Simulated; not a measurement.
**Nudged elastic band, with input and output: BH$_{2}$F$_{3}$**

- system: BH$_{2}$F$_{3}$
- method: RKS PBE0-D4/def2-SVPD

It belongs to a series of runs on one base structure; here: band between the two ends. Figures and captions count atoms from 1; the log counts them from 0 in places.

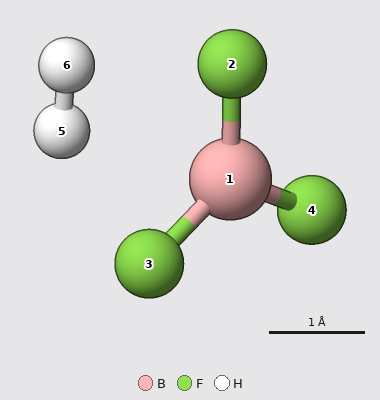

*The structure as given in the input (ball-and-stick view, seen at a tilt; atoms are numbered from 1 in the order of the input).*

**Input**
```yaml
crystal:
  periodic: [false, false, false]
  atoms:
    - { symbol: B, position_ang: [-0.006484, 0.401253, 0.045865] }
    - { symbol: F, position_ang: [-0.014164, 0.840239, 1.285379] }
    - { symbol: F, position_ang: [1.134652, 0.2295, -0.583222] }
    - { symbol: F, position_ang: [-1.140982, 0.164501, -0.574094] }
    - { symbol: H, position_ang: [0.079269, -2.228284, 0.629915] }
    - { symbol: H, position_ang: [0.05911, -1.933109, 1.330359] }
basis:
  gaussian: { orbitals: def2-SVPD }
hamiltonian:
  xc: pbe0
  dispersion: d4
neb:
  order_check: false
  images: 7
  f_tol: 0.05
  max_iterations: 60
  final_atoms:
    - { symbol: B, position_ang: [-0.11064606, -0.56271078, -0.49272667] }
    - { symbol: F, position_ang: [-0.16261073, -0.4231672, 2.0237405] }
    - { symbol: F, position_ang: [1.13105629, -0.10350186, -0.39748954] }
    - { symbol: F, position_ang: [-1.06606109, 0.32354681, -0.68754451] }
    - { symbol: H, position_ang: [-0.33454677, -1.73706688, -0.4919183] }
    - { symbol: H, position_ang: [0.65420935, -0.02300009, 2.18014052] }
  initial_path:
    images:
      - { positions_ang: [[-0.006484, 0.401253, 0.045865], [-0.014164, 0.840239, 1.285379], [1.134652, 0.2295, -0.583222], [-1.140982, 0.164501, -0.574094], [0.079269, -2.228284, 0.629915], [0.05911, -1.933109, 1.330359]] }
      - { positions_ang: [[-0.00511437, 0.30170122, 0.03532158], [-0.01112014, 0.62728184, 1.38244098], [1.13660852, 0.17515584, -0.60131186], [-1.1416645, 0.12475989, -0.59481675], [0.0757255, -2.02457094, 0.5877198], [0.05696599, -1.73022785, 1.32484825]] }
      - { positions_ang: [[-0.00374474, 0.20214943, 0.02477816], [-0.00807627, 0.41432468, 1.47950295], [1.13856504, 0.12081167, -0.61940171], [-1.142347, 0.08501879, -0.6155395], [0.07218199, -1.82085787, 0.5455246], [0.05482198, -1.5273467, 1.3193375]] }
      - { positions_ang: [[-0.00237511, 0.10259765, 0.01423475], [-0.00503241, 0.20136753, 1.57656493], [1.14052156, 0.06646751, -0.63749157], [-1.1430295, 0.04527768, -0.63626225], [0.06863849, -1.61714481, 0.5033294], [0.05267797, -1.32446555, 1.31382674]] }
      - { positions_ang: [[-0.00100548, 0.00304587, 0.00369133], [-0.00198855, -0.01158963, 1.67362691], [1.14247808, 0.01212334, -0.65558142], [-1.143712, 0.00553657, -0.656985], [0.06509498, -1.41343175, 0.4611342], [0.05053396, -1.1215844, 1.30831599]] }
      - { positions_ang: [[-0.02841562, -0.1383933, -0.12041317], [-0.04214409, -0.11448402, 1.76115531], [1.13962263, -0.01678296, -0.59105845], [-1.12429927, 0.08503913, -0.66462488], [-0.03481545, -1.49434053, 0.22287107], [0.20145281, -0.84693832, 1.52627212]] }
      - { positions_ang: [[-0.05582577, -0.27983246, -0.24451767], [-0.08229964, -0.21737842, 1.8486837], [1.13676719, -0.04568926, -0.52653548], [-1.10488654, 0.16454169, -0.67226476], [-0.13472589, -1.57524931, -0.01539205], [0.35237166, -0.57229225, 1.74422825]] }
      - { positions_ang: [[-0.08323592, -0.42127162, -0.36862217], [-0.12245519, -0.32027281, 1.9362121], [1.13391174, -0.07459556, -0.46201251], [-1.08547382, 0.24404425, -0.67990464], [-0.23463633, -1.65615809, -0.25365518], [0.5032905, -0.29764617, 1.96218439]] }
      - { positions_ang: [[-0.11064606, -0.56271078, -0.49272667], [-0.16261073, -0.4231672, 2.0237405], [1.13105629, -0.10350186, -0.39748954], [-1.06606109, 0.32354681, -0.68754451], [-0.33454677, -1.73706688, -0.4919183], [0.65420935, -0.02300009, 2.18014052]] }
```

Run as:
```bash
dft run input.yaml --threads 2 --pin off --max-ram 3072MiB --backend cpu --events-out ev --progress --plain --runs-dir out
```

**Log**
```
Engine: dft, aarch64-unknown-linux-gnu
Functional definition: PBE0
  parameter a = 0.25
  parameter kappa = 0.804
  parameter beta = 0.06672455060314922
  exchange = (1 - a)*pbe_x(kappa = kappa, mu = beta*pi^2/3) + a*exact_x
  correlation = pbe_c(beta = beta)
842 factors; their error is unknown
mean field evaluation 1: about -8845.8945 eV, gradient 4.2e1 eV
mean field evaluation 2: about -8843.8387 eV, gradient 5.7e1 eV
mean field evaluation 4: about -8848.4712 eV, gradient 3.2e-1 eV
mean field evaluation 8: about -8848.5295 eV, gradient 1.5e-2 eV
mean field -8848.52954851 eV, -325.1774631590 hartree, gradient 2.1e-5 eV, S^2 0.000000; 0 other end points of the search recorded, 0 dependent functions left out
the calculation of the forces begins
reference -8848.52958178 eV, -325.1774643816 hartree; 17, 17 occupied and 88, 88 virtual orbitals, 842 factors
842 factors; their error is unknown
mean field evaluation 16: about -8847.5071 eV, gradient 1.9e0 eV
mean field -8847.57518425 eV, -325.1423909194 hartree, gradient 1.9e-5 eV, S^2 0.000000; 0 other end points of the search recorded, 0 dependent functions left out
[... from here on the field's lines of each further geometry are left out, up to the last ...]
NEB iter   1: max|band force component| = 7.888e1 eV/Å  barrier→ = 12.8229 eV  barrier← = 11.8640 eV  Δτ_max = 0.2000 Å  (217 SCF iters)
NEB iter   2: max|band force component| = 3.785e0 eV/Å  barrier→ = 1.8323 eV  barrier← = 0.8734 eV  Δτ_max = 0.2000 Å  (228 SCF iters)
NEB iter   3: max|band force component| = 2.223e0 eV/Å  barrier→ = 2.0297 eV  barrier← = 1.0708 eV  Δτ_max = 0.2000 Å  (231 SCF iters)
NEB iter   4: max|band force component| = 4.639e0 eV/Å  barrier→ = 1.9160 eV  barrier← = 0.9571 eV  Δτ_max = 0.0991 Å  (221 SCF iters)
NEB iter   5: max|band force component| = 1.454e0 eV/Å  barrier→ = 1.8297 eV  barrier← = 0.8708 eV  Δτ_max = 0.1466 Å  (197 SCF iters)
NEB iter   6: max|band force component| = 1.818e0 eV/Å  barrier→ = 1.8892 eV  barrier← = 0.9303 eV  Δτ_max = 0.0744 Å  (195 SCF iters)
NEB iter   7: max|band force component| = 7.553e-1 eV/Å  barrier→ = 1.8789 eV  barrier← = 0.9199 eV  Δτ_max = 0.0799 Å  (200 SCF iters)
NEB iter   8: max|band force component| = 4.271e-1 eV/Å  barrier→ = 1.8894 eV  barrier← = 0.9305 eV  CI = image 3  Δτ_max = 0.0415 Å  (199 SCF iters)
NEB iter   9: max|band force component| = 3.788e-1 eV/Å  barrier→ = 1.8987 eV  barrier← = 0.9397 eV  CI = image 3  Δτ_max = 0.0691 Å  (196 SCF iters)
NEB iter  10: max|band force component| = 2.355e-1 eV/Å  barrier→ = 1.8933 eV  barrier← = 0.9344 eV  CI = image 3  Δτ_max = 0.1494 Å  (203 SCF iters)
NEB iter  11: max|band force component| = 2.000e0 eV/Å  barrier→ = 1.8910 eV  barrier← = 0.9320 eV  CI = image 3  Δτ_max = 0.0770 Å  (210 SCF iters)
NEB iter  12: max|band force component| = 6.646e-1 eV/Å  barrier→ = 1.8908 eV  barrier← = 0.9318 eV  CI = image 3  Δτ_max = 0.1214 Å  (210 SCF iters)
NEB iter  13: max|band force component| = 1.047e0 eV/Å  barrier→ = 1.8907 eV  barrier← = 0.9318 eV  CI = image 3  Δτ_max = 0.0604 Å  (192 SCF iters)
NEB iter  14: max|band force component| = 1.711e-1 eV/Å  barrier→ = 1.8907 eV  barrier← = 0.9318 eV  CI = image 3  Δτ_max = 0.0280 Å  (170 SCF iters)
NEB iter  15: max|band force component| = 1.063e-1 eV/Å  barrier→ = 1.8907 eV  barrier← = 0.9318 eV  CI = image 3  Δτ_max = 0.0412 Å  (168 SCF iters)
NEB iter  16: max|band force component| = 1.379e-1 eV/Å  barrier→ = 1.8907 eV  barrier← = 0.9318 eV  CI = image 3  Δτ_max = 0.0205 Å  (161 SCF iters)
the calculation of the forces begins
reference -8847.55796913 eV, -325.1417582754 hartree; 17, 17 occupied and 88, 88 virtual orbitals, 842 factors
842 factors; their error is unknown
mean field -8846.64073478 eV, -325.1080505346 hartree, gradient 7.7e-6 eV, S^2 0.000000; 1 other end points of the search recorded, 0 dependent functions left out
the calculation of the forces begins
reference -8846.64076766 eV, -325.1080517432 hartree; 17, 17 occupied and 88, 88 virtual orbitals, 842 factors
NEB iter  17: max|band force component| = 2.471e-2 eV/Å  barrier→ = 1.8907 eV  barrier← = 0.9318 eV  CI = image 3  Δτ_max = 0.0000 Å  (330 SCF iters)
```

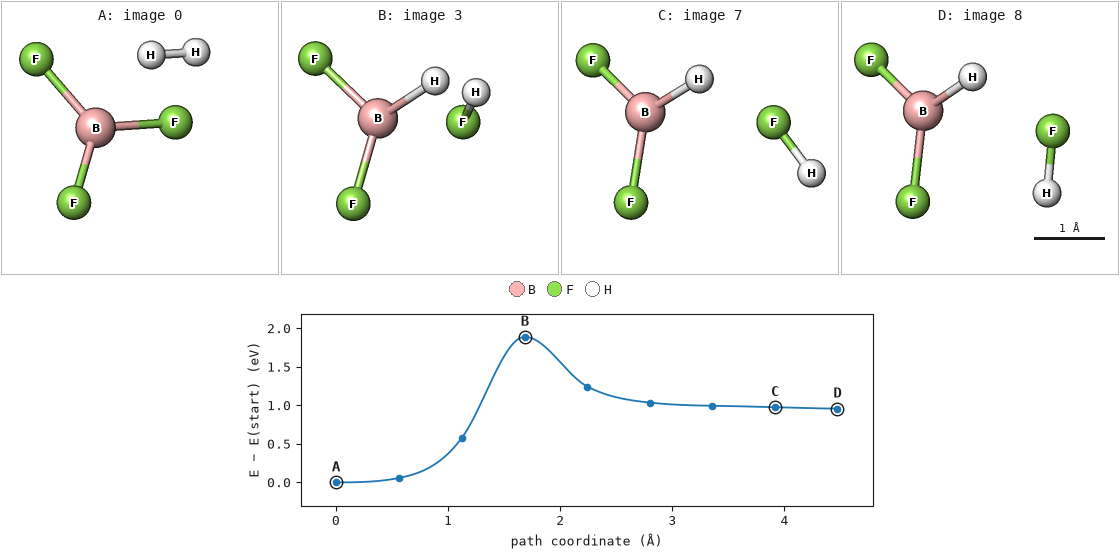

*Images of the last band (counted from 0; ball-and-stick, seen at a tilt) above the energy along the path; the line is a cubic interpolation that uses the forces.*

The highest image is number 3, 1.891 eV above the start and 0.932 eV above the end (the climbing image); the end lies 0.959 eV above the start. The path is 4.47 Å long. The band converged in 17 iterations.

```
Total energy: -8846.68896696 eV, -325.1098230347 hartree
Atom 0 at     0.013890    -0.277240     0.000020 Å, force     0.000074    -0.000039    -0.000150 eV/Å
Atom 1 at     0.016993     0.132093     1.562323 Å, force    -0.000014     0.000201     0.000045 eV/Å
Atom 2 at     1.156300     0.099875    -0.559490 Å, force     0.000154     0.000007     0.000045 eV/Å
Atom 3 at    -1.147532     0.061312    -0.544818 Å, force    -0.000168    -0.000038     0.000078 eV/Å
Atom 4 at     0.037790    -1.558808     0.382111 Å, force    -0.000039     0.000067    -0.000045 eV/Å
Atom 5 at     0.033961    -0.983132     1.294057 Å, force    -0.000007    -0.000198     0.000028 eV/Å
Dipole moment:     0.007880    -0.386784     0.220710 e Å
this run last wrote the band of iteration 17 to [file]
```

**The last band as extended XYZ (Å, eV, eV/Å)**
```
6
Properties=species:S:1:pos:R:3:forces:R:3 image=0 energy=-8848.57964
B    -0.0065    0.4013    0.0459   -0.0018   0.0046   0.0014
F    -0.0142    0.8402    1.2854    0.0006  -0.0008  -0.0124
F     1.1347    0.2295   -0.5832   -0.0101  -0.0002   0.0051
F    -1.1410    0.1645   -0.5741    0.0112   0.0004   0.0049
H     0.0793   -2.2283    0.6299   -0.0004   0.0074   0.0058
H     0.0591   -1.9331    1.3304    0.0005  -0.0114  -0.0049
6
Properties=species:S:1:pos:R:3:forces:R:3 image=1 energy=-8848.52242
B    -0.0008    0.2278    0.1032   -0.0053   0.1263  -0.0164
F    -0.0095    0.6548    1.3512   -0.0031   0.1314  -0.0421
F     1.1404    0.1036   -0.5415   -0.0013   0.0260   0.0029
F    -1.1368    0.0382   -0.5347    0.0006   0.0259   0.0024
H     0.0621   -1.9256    0.5293    0.0039  -0.1330   0.0236
H     0.0560   -1.6247    1.2266    0.0052  -0.1767   0.0296
6
Properties=species:S:1:pos:R:3:forces:R:3 image=2 energy=-8848.00218
B     0.0075   -0.0119    0.1345   -0.0224   1.0256   0.5183
F     0.0012    0.3977    1.4368   -0.0255   0.9397  -0.4447
F     1.1458    0.0568   -0.5424   -0.0353  -0.1497   0.0783
F    -1.1370   -0.0010   -0.5353    0.0417  -0.1477   0.0774
H     0.0507   -1.6735    0.4761    0.0120  -0.4375   0.2921
H     0.0432   -1.2940    1.1645    0.0295  -1.2304  -0.5214
6
Properties=species:S:1:pos:R:3:forces:R:3 image=3 energy=-8846.68893
B     0.0139   -0.2772    0.0000    0.0001   0.0000  -0.0001
F     0.0170    0.1321    1.5623    0.0000   0.0002   0.0000
F     1.1563    0.0999   -0.5595    0.0002   0.0000   0.0000
F    -1.1475    0.0613   -0.5448   -0.0002   0.0000   0.0001
H     0.0378   -1.5588    0.3821    0.0000   0.0001   0.0000
H     0.0340   -0.9831    1.2941    0.0000  -0.0002   0.0000
6
Properties=species:S:1:pos:R:3:forces:R:3 image=4 energy=-8847.33525
B     0.0132   -0.4185   -0.2460   -0.0014  -0.2051  -0.3524
F     0.0231    0.0552    1.7671    0.0039  -0.0838   0.2778
F     1.1423    0.1557   -0.6117   -0.0142   0.0580  -0.0796
F    -1.1412    0.1165   -0.5913    0.0120   0.0585  -0.0799
H     0.0365   -1.5617    0.1770   -0.0017  -0.0035  -0.2661
H     0.0376   -0.8731    1.6392    0.0015   0.1759   0.5002
6
Properties=species:S:1:pos:R:3:forces:R:3 image=5 energy=-8847.54350
B     0.0008   -0.4425   -0.4094    0.0019  -0.0174  -0.0555
F     0.0628    0.0279    1.8779    0.0007  -0.0012   0.0286
F     1.1370    0.1578   -0.7078   -0.0056   0.0121  -0.0226
F    -1.1286    0.1945   -0.6524    0.0035   0.0104  -0.0230
H    -0.0088   -1.5924   -0.0597   -0.0038  -0.0087  -0.0639
H     0.0483   -0.8712    2.0856    0.0032   0.0049   0.1363
6
Properties=species:S:1:pos:R:3:forces:R:3 image=6 energy=-8847.58456
B    -0.0575   -0.4678   -0.5239   -0.0011  -0.0129  -0.0214
F    -0.0028   -0.0473    1.9342   -0.0089  -0.0014   0.0050
F     1.1086    0.1146   -0.7352    0.0056   0.0038   0.0042
F    -1.1469    0.2566   -0.6874   -0.0061   0.0093  -0.0043
H    -0.1241   -1.6419   -0.2940   -0.0031  -0.0009  -0.0034
H     0.3342   -0.7400    2.4406    0.0137   0.0020   0.0199
6
Properties=species:S:1:pos:R:3:forces:R:3 image=7 energy=-8847.60286
B    -0.0985   -0.5193   -0.5300    0.0083   0.0238   0.0058
F    -0.1632   -0.2310    1.9657    0.0078  -0.0123   0.0226
F     1.1106    0.0139   -0.6172   -0.0139  -0.0254   0.0188
F    -1.1291    0.2765   -0.7359    0.0021  -0.0111  -0.0018
H    -0.2414   -1.6946   -0.3579   -0.0034  -0.0005  -0.0308
H     0.6330   -0.3715    2.4095   -0.0010   0.0257  -0.0146
6
Properties=species:S:1:pos:R:3:forces:R:3 image=8 energy=-8847.62071
B    -0.1106   -0.5627   -0.4927   -0.0002  -0.0001   0.0006
F    -0.1626   -0.4232    2.0237    0.0000  -0.0006  -0.0012
F     1.1311   -0.1035   -0.3975   -0.0007  -0.0006   0.0004
F    -1.0661    0.3235   -0.6875   -0.0001   0.0006  -0.0002
H    -0.3345   -1.7371   -0.4919    0.0006   0.0001   0.0002
H     0.6542   -0.0230    2.1801    0.0004   0.0005   0.0003
```

**Summary**

- outcome: converged
- highest image above the start: 1.891 eV
- highest image above the end: 0.932 eV
- hardware: 2 threads of Arm Neoverse V1, 24 GiB of memory available, shared host
- wall time: 2.9 min (CPU time 5.7 min)
- peak memory: 0.17 GiB

**Remarks**

Whether the highest image is a saddle point, and of what order, was not checked.
